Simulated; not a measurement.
# Layer-resolved density of states of SiC (10-10), 6 units

The density of states of SiC (10-10), 6 units, projected onto the atoms of each layer (r²SCAN, 8 × 6 k-points in the plane). Symbols along the top name the layers, the dashed line is the valence edge. The brightest or darkest 1 % of values share one colour.

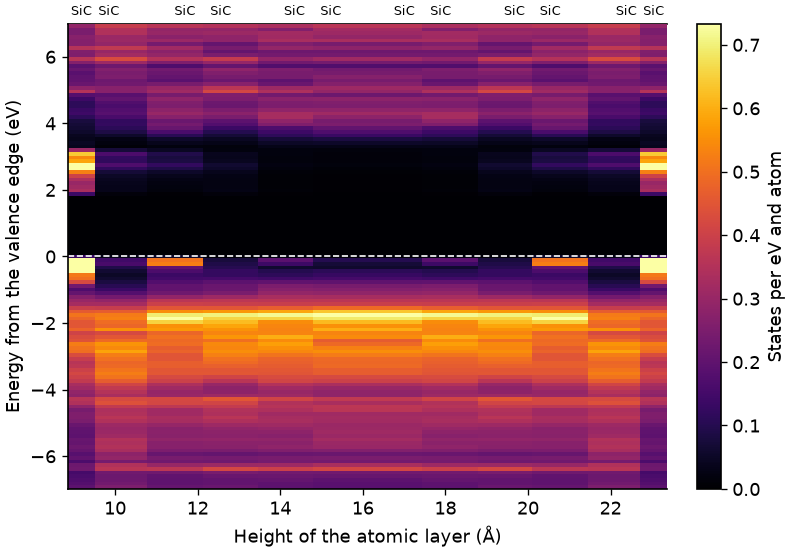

On this mesh of k-points the gap is 1.81 eV, and no layer has states in it. Whether such a sheet can be made isn't tested here.

Unless a measurement is named, the values are calculated.

The run (SCF and DOS, r2SCAN, SiC, 24 atoms, k-mesh 8×6×1, cutoff 500 eV) took 41 s on 4 threads of Intel Xeon Platinum 8488C (Sapphire Rapids), shared host.
